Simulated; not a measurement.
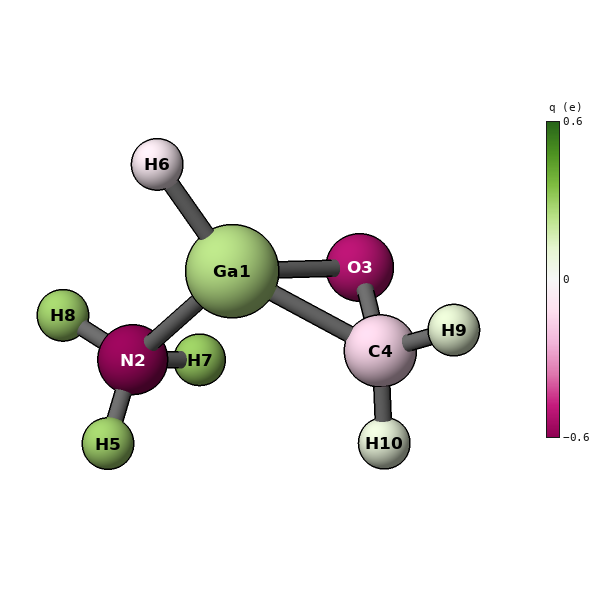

Atoms are coloured by their Mulliken charges. The computed structure is the end point of a PBE0-D4/def2-TZVP optimisation. Properties computed with RKS PBE0-D4/def2-TZVP.

List the Mulliken charges.

```
atom  value (e)
 Ga1       0.24
  N2      −0.57
  O3      −0.51
  C4      −0.14
  H5       0.28
  H6      −0.06
  H7       0.30
  H8       0.28
  H9       0.11
 H10       0.08
```

Mulliken values depend strongly on the basis set and can even reverse the polarity of a bond.

The PBE0-D4/def2-TZVP run behind this (10 atoms in its input) took 76 s of wall time on 4 threads of Arm Neoverse V1. The host was shared, so the time is rough. The program was a development build.
